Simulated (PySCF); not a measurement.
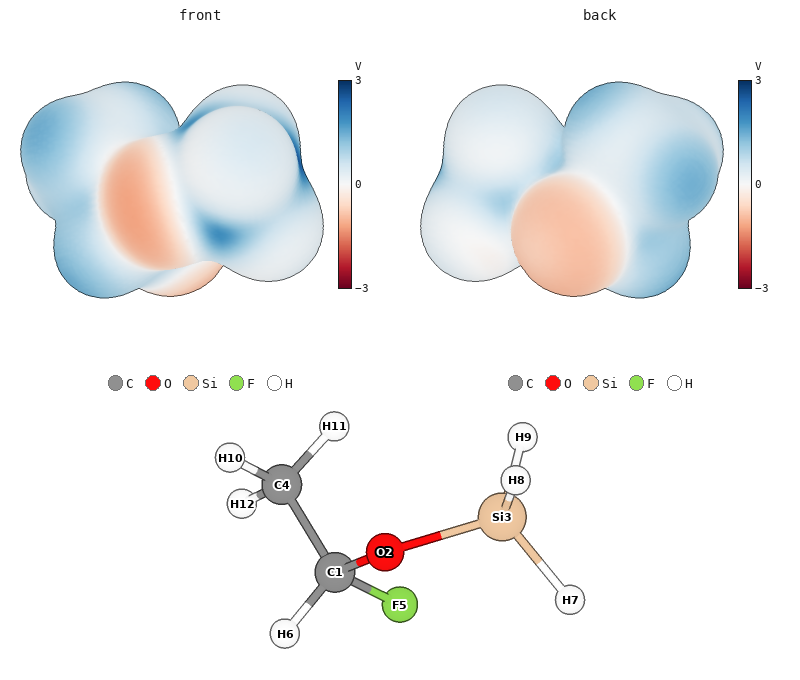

*C2H7FOSi. The electrostatic potential painted on the density surface at 0.004 e/bohr³, seen from the front and from behind; red is negative and blue positive. The bare structure is drawn below in the same view.*

Geometry: PBE0-D3(BJ)/def2-SVP.

Theory: PBE0/pcSseg-2, SCF density, gas phase, non-relativistic in PySCF.

```yaml
atoms:
  - { symbol: C, position_ang: [0.6186, 0.7517, -0.1633] }
  - { symbol: O, position_ang: [-0.7532, 0.6464, -0.1244] }
  - { symbol: Si, position_ang: [-1.6298, -0.6553, -0.7270] }
  - { symbol: C, position_ang: [1.2735, 0.2132, 1.0831] }
  - { symbol: F, position_ang: [1.0938, 0.0449, -1.2527] }
  - { symbol: H, position_ang: [0.8747, 1.8117, -0.3369] }
  - { symbol: H, position_ang: [-1.7009, -0.6316, -2.2154] }
  - { symbol: H, position_ang: [-2.9928, -0.4838, -0.1578] }
  - { symbol: H, position_ang: [-1.0515, -1.9565, -0.2758] }
  - { symbol: H, position_ang: [0.9043, 0.7581, 1.9625] }
  - { symbol: H, position_ang: [1.0327, -0.8539, 1.1986] }
  - { symbol: H, position_ang: [2.3651, 0.3260, 1.0224] }
```

Question: Where is the surface potential most negative and most positive?

Answer: The most negative region (about −1.2 V) lies over O2, the most positive (about +2.3 V) over Si3. O2 is a likely acceptor of a hydrogen bond.

Cost: the PBE0/pcSseg-2 NMR shielding run behind this (12 atoms in its input) took 42 s on one thread of Arm Neoverse V1, with a peak memory of 1.1 GiB. The host was shared with other jobs, which can slow a run.
